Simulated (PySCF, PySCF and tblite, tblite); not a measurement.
# C₆H₇BF₂: a path driven as rotation about a bond, and NMR exchange, part 2 of 2

PySCF and tblite. Atoms count from 0. Earlier steps stand in the parts before.

## 7. Shieldings, saddle of leg 1: PBE0/pcSseg-1

Job settings and geometry (Å):

```
{"job": {"kind": "nmr", "xc": "PBE0", "basis": "pcSseg-1", "pop": false}, "charge": 0, "multiplicity": 1}
C      2.527356     0.186956     0.299956
C      2.101448    -1.055987     0.080647
B      0.606840    -1.440441    -0.095309
F      0.311135    -2.689786    -0.435026
C     -0.560385    -0.417957     0.063623
C     -1.362834     0.059715     1.022757
C     -2.073938     1.060804     0.157935
C     -1.205951     0.483817    -0.983579
F     -0.367029     1.388796    -1.585504
H      1.835614     1.010179     0.375457
H      3.572900     0.433985     0.399682
H      2.842370    -1.843814     0.001022
H     -1.487152    -0.184891     2.061477
H     -1.847598     2.102447     0.379379
H     -3.149934     0.937456     0.042122
H     -1.742842    -0.031278    -1.784640
```

The program printed:

```text
coarse grid: 14120 points
cycle   1  E = -456.6715761794  dE =  1.249e+00  |g| = 6.695e-01  |ddm| = 3.640e+00
cycle   2  E = -456.6263455424  dE =  4.523e-02  |g| = 9.007e-01  |ddm| = 1.061e+00
cycle   3  E = -456.7538542205  dE = -1.275e-01  |g| = 9.141e-02  |ddm| = 6.103e-01
cycle   4  E = -456.7553980909  dE = -1.544e-03  |g| = 3.374e-02  |ddm| = 9.124e-02
cycle   5  E = -456.7556488851  dE = -2.508e-04  |g| = 5.817e-03  |ddm| = 3.058e-02
cycle   6  E = -456.7556536202  dE = -4.735e-06  |g| = 3.874e-03  |ddm| = 7.780e-03
cycle   7  E = -456.7556572305  dE = -3.610e-06  |g| = 5.707e-04  |ddm| = 3.155e-03
final grid: 139272 points
cycle   8  E = -456.8198271012  dE = -5.434e-05  |g| = 8.395e-03  |ddm| = 3.378e-02
cycle   9  E = -456.8198197678  dE =  7.333e-06  |g| = 1.065e-02  |ddm| = 1.498e-02
cycle  10  E = -456.8198437591  dE = -2.399e-05  |g| = 1.298e-03  |ddm| = 8.026e-03
cycle  11  E = -456.8198440243  dE = -2.652e-07  |g| = 2.589e-04  |ddm| = 1.049e-03
cycle  12  E = -456.8198440350  dE = -1.075e-08  |g| = 6.101e-05  |ddm| = 1.874e-04
cycle  13  E = -456.8198440357  dE = -6.555e-10  |g| = 3.272e-05  |ddm| = 7.047e-05
cycle  14  E = -456.8198440359  dE = -2.489e-10  |g| = 6.829e-06  |ddm| = 3.037e-05
converged SCF energy = -456.8198440359

GIAO shielding tensors (ppm)
atom      isotropic    diamagn.    paramagn.     s11        s22        s33       span
  0 C       26.027     255.848    -229.821   -107.618     17.830    167.868    275.486
  1 C       42.267     259.120    -216.853    -71.744     26.998    171.546    243.290
  2 B       55.259     190.621    -135.361     15.753     61.151     88.874     73.121
  3 F      201.043     466.546    -265.503     39.276    112.139    451.714    412.438
  4 C       24.592     259.904    -235.312    -84.763     23.418    135.121    219.884
  5 C       34.248     253.837    -219.588    -88.939     29.869    161.814    250.754
  6 C      143.904     256.050    -112.147    132.127    141.907    157.677     25.550
  7 C       94.619     242.110    -147.492     61.801     81.916    140.139     78.338
  8 F      360.569     474.939    -114.370    339.989    362.917    378.802     38.813
  9 H       24.797      33.962      -9.165     21.304     24.711     28.375      7.072
 10 H       24.578      28.158      -3.580     21.700     24.763     27.271      5.571
 11 H       25.094      29.199      -4.105     22.688     24.855     27.739      5.051
 12 H       24.961      32.904      -7.943     22.557     25.220     27.106      4.548
 13 H       28.830      30.267      -1.436     26.035     27.739     32.717      6.681
 14 H       28.702      29.138      -0.436     25.947     26.779     33.380      7.433
 15 H       26.143      29.230      -3.088     23.360     25.367     29.701      6.340
```

Wall time 28 s (1 thread of Intel Xeon Platinum 8488C, shared host); peak memory 0.87 GiB.

In short: HOMO -7.76 eV, LUMO -1.59 eV; dipole 1.55 D.

## 8. Shieldings, end: PBE0/pcSseg-1

Job settings and geometry (Å):

```
{"job": {"kind": "nmr", "xc": "PBE0", "basis": "pcSseg-1", "pop": false}, "charge": 0, "multiplicity": 1}
C      2.559014    -0.070786     0.925727
C      2.131753    -1.080481     0.171288
B      0.745081    -1.145621    -0.531144
F      0.561755    -2.076218    -1.462630
C     -0.443167    -0.206344    -0.212399
C     -0.871963     0.517437     0.838630
C     -2.068773     1.098794     0.150551
C     -1.647432     0.213544    -1.045884
F     -1.372889     0.901679    -2.199881
H      1.944895     0.797691     1.099000
H      3.534793    -0.062137     1.386390
H      2.808254    -1.913288     0.011827
H     -0.531617     0.613589     1.854017
H     -1.997918     2.163944    -0.063964
H     -3.042406     0.880583     0.587788
H     -2.338481    -0.590708    -1.311879
```

The program printed:

```text
coarse grid: 14120 points
cycle   1  E = -456.6748331475  dE =  1.251e+00  |g| = 6.711e-01  |ddm| = 3.636e+00
cycle   2  E = -456.6242532884  dE =  5.058e-02  |g| = 9.140e-01  |ddm| = 1.112e+00
cycle   3  E = -456.7578315108  dE = -1.336e-01  |g| = 1.004e-01  |ddm| = 6.588e-01
cycle   4  E = -456.7597347126  dE = -1.903e-03  |g| = 3.960e-02  |ddm| = 1.046e-01
cycle   5  E = -456.7600748081  dE = -3.401e-04  |g| = 1.462e-02  |ddm| = 4.344e-02
cycle   6  E = -456.7601282262  dE = -5.342e-05  |g| = 3.978e-03  |ddm| = 1.512e-02
cycle   7  E = -456.7601316581  dE = -3.432e-06  |g| = 6.764e-04  |ddm| = 2.915e-03
final grid: 139272 points
cycle   8  E = -456.8246857453  dE = -5.446e-05  |g| = 7.881e-03  |ddm| = 3.296e-02
cycle   9  E = -456.8246796820  dE =  6.063e-06  |g| = 9.834e-03  |ddm| = 1.401e-02
cycle  10  E = -456.8247008747  dE = -2.119e-05  |g| = 1.279e-03  |ddm| = 7.546e-03
cycle  11  E = -456.8247011370  dE = -2.623e-07  |g| = 2.942e-04  |ddm| = 1.162e-03
cycle  12  E = -456.8247011503  dE = -1.336e-08  |g| = 1.227e-04  |ddm| = 2.614e-04
cycle  13  E = -456.8247011536  dE = -3.247e-09  |g| = 4.130e-05  |ddm| = 1.160e-04
cycle  14  E = -456.8247011540  dE = -4.405e-10  |g| = 6.670e-06  |ddm| = 4.309e-05
converged SCF energy = -456.8247011540

GIAO shielding tensors (ppm)
atom      isotropic    diamagn.    paramagn.     s11        s22        s33       span
  0 C       33.014     256.327    -223.314    -96.181     28.143    167.079    263.261
  1 C       41.521     259.190    -217.668    -75.016     28.636    170.944    245.960
  2 B       60.216     191.341    -131.125     28.825     63.659     88.164     59.338
  3 F      222.750     468.157    -245.407     59.581    140.376    468.294    408.714
  4 C       25.625     255.870    -230.244    -82.085     20.162    138.799    220.884
  5 C       17.667     253.793    -236.126   -109.852      5.611    157.243    267.096
  6 C      143.628     256.391    -112.763    132.787    142.862    155.235     22.448
  7 C       97.344     245.103    -147.758     63.188     82.797    146.048     82.860
  8 F      364.596     472.053    -107.457    345.893    366.393    381.502     35.608
  9 H       24.845      34.518      -9.673     21.459     24.467     28.610      7.151
 10 H       24.843      28.082      -3.239     22.273     24.652     27.605      5.333
 11 H       25.068      29.252      -4.184     22.489     24.700     28.017      5.528
 12 H       24.227      33.684      -9.457     21.710     24.158     26.814      5.104
 13 H       28.764      29.854      -1.091     26.322     27.268     32.702      6.380
 14 H       28.658      29.214      -0.556     25.671     26.973     33.331      7.660
 15 H       26.021      29.353      -3.333     23.578     25.239     29.245      5.666
```

Run time: 28 s. Hardware: 1 thread of Intel Xeon Platinum 8488C, shared host; peak memory 0.86 GiB.

This run: HOMO -7.90 eV, LUMO -1.92 eV; dipole 3.04 D.

## 9. The path in numbers

Job settings and geometry (Å):

```
{"job": {"smiles": "C=CB(F)C1=CCC1F", "charge": 0, "mult": 1, "motion": "rotation", "what": "aryl or vinyl borane", "atoms": [2, 4], "drives": [{"terms": [["t", [1, 2, 4, 5], 0.25], ["t", [1, 2, 4, 7], 0.25], ["t", [3, 2, 4, 5], 0.25], ["t", [3, 2, 4, 7], 0.25]], "by": 180, "n": 12}], "study": "path", "level": {"kind": "nmr", "xc": "PBE0", "basis": "pcSseg-1"}, "fields": [270, 600, 800], "first": 5, "seed": 414, "kind": "path"}, "charge": 0, "multiplicity": 1}
C      2.582134     0.022173    -0.567330
C      2.107629    -1.059298     0.048487
B      0.665686    -1.237300     0.598192
F      0.431435    -2.303427     1.364582
C     -0.552821    -0.320890     0.329248
C     -1.839953    -0.363404     0.729577
C     -2.255177     0.900091     0.041918
C     -0.805766     0.930316    -0.496750
F     -0.088823     2.050161    -0.151219
H      1.975743     0.895949    -0.732827
H      3.602397     0.087062    -0.913835
H      2.789876    -1.889689     0.200423
H     -2.400738    -1.061125     1.324615
H     -2.475763     1.729465     0.712088
H     -3.043659     0.818102    -0.705268
H     -0.699798     0.810758    -1.578956
```

The program printed:

```text
stationary points (kcal/mol above the start)
  n  kind          group   xTB      DFT    lowest mode
  0  minimum      C1       0.00     0.00      41.9
  1  saddle       C1       2.74     4.29     -38.6
  2  minimum      C1       0.87     1.28      39.3

GFN2-xTB energies: T/K, barrier G, reaction G (kcal/mol), k forward, k back (1/s)
 150.00     2.74     0.75   3.17e+08   3.96e+09
 200.00     2.84     0.74   3.28e+09   2.14e+10
 250.00     2.96     0.74   1.35e+10   5.99e+10
 298.15     3.09     0.74   3.39e+10   1.18e+11
 350.00     3.24     0.74   6.91e+10      2e+11
 400.00     3.40     0.74   1.16e+11   2.94e+11
 500.00     3.74     0.75   2.41e+11   5.11e+11

PBE0/pcSseg-1 + D3(BJ) energies: T/K, barrier G, reaction G (kcal/mol), k forward, k back (1/s)
 150.00     4.28     1.16   1.79e+06   8.83e+07
 200.00     4.38     1.15   6.76e+07   1.23e+09
 250.00     4.50     1.15   6.04e+08   6.11e+09
 298.15     4.63     1.15   2.51e+09   1.74e+10
 350.00     4.78     1.15   7.52e+09   3.91e+10
 400.00     4.94     1.15   1.66e+10   7.06e+10
 500.00     5.29     1.16    5.1e+10   1.63e+11
```

Barriers by level (kcal/mol; entropies in cal/(mol K)). Zero-point and thermal terms come from xTB in every row. ΔG‡ leaves symmetry out; the rate counts one path; effective ΔG‡, where given, is the barrier that would give that rate by Eyring's equation alone:

```csv
level,ΔE‡,with zero-point,ΔH‡,ΔS‡,ΔG‡ (298 K),ΔE of reaction,k at 298 K (1/s),effective ΔG‡
GFN2-xTB,2.74,2.60,2.13,-3.2,3.09,0.87,3.4e+10,3.09
PBE0/pcSseg-1 + D3(BJ),4.29,4.14,3.67,-3.2,4.63,1.28,2.5e+09,4.63
```

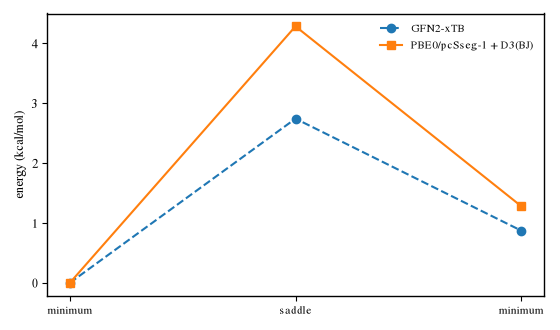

The xTB stationary points, at both levels.

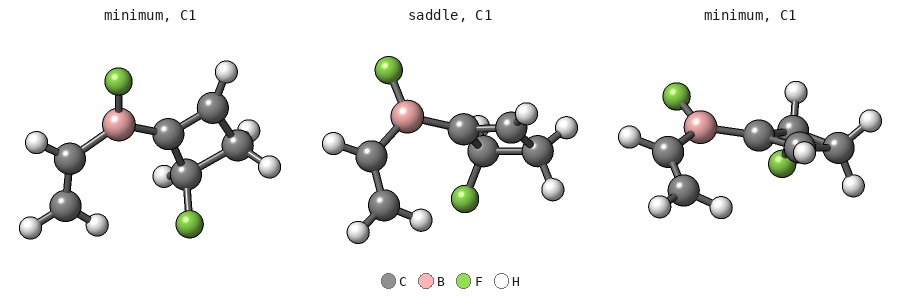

The stationary points in order.

Sites that the driver pairs across this motion, and where their lines would merge (no couplings; faster rotations or exchange between molecules can average them sooner):

```csv
nucleus,sites: shielding (ppm),proton frequency (MHz),spread (Hz),coalescence (K),lines at 298 K
19F,F3: 229.6; F3 (end): 222.8,800,5148,not given,–
19F,F8: 368.9; F8 (end): 364.6,800,3230,not given,–
11B,B2: 62.6; B2 (end): 60.2,800,624,not given,–
13C,C0: 30.5; C0 (end): 33.0,800,508,not given,–
13C,C5: 15.4; C5 (end): 17.7,800,447,not given,–
1H,H9: 24.52; H9 (end): 24.85,800,259,not given,–
13C,C1: 42.8; C1 (end): 41.5,800,248,not given,–
1H,H12: 23.96; H12 (end): 24.23,800,216,not given,–
```

A dash: the driver gave no coalescence for this row (it judged the minor form too scarce).

Rows that set an atom against itself at the end compare its shielding in the two forms.

## 10. Summary of results

What follows sums up all 2 parts.

| quantity | value |
| --- | --- |
| barrier (PBE0/pcSseg-1 + D3(BJ)) | ΔE‡ 4.3, ΔG‡(298 K) 4.6 kcal/mol |
| barrier (GFN2-xTB) | ΔE‡ 2.7 kcal/mol |
| rate at 298 K | 2.5e+09 s⁻¹ |
| end of the path | 1.3 kcal/mol from the start |

**Reading.** The barrier is 4.3 kcal/mol at the DFT level (xTB: 2.7); with thermal terms and the count of paths the DFT value gives a rate of 2.5e+09 s⁻¹ at 298 K. An error of 1.4 kcal/mol changes that rate tenfold.
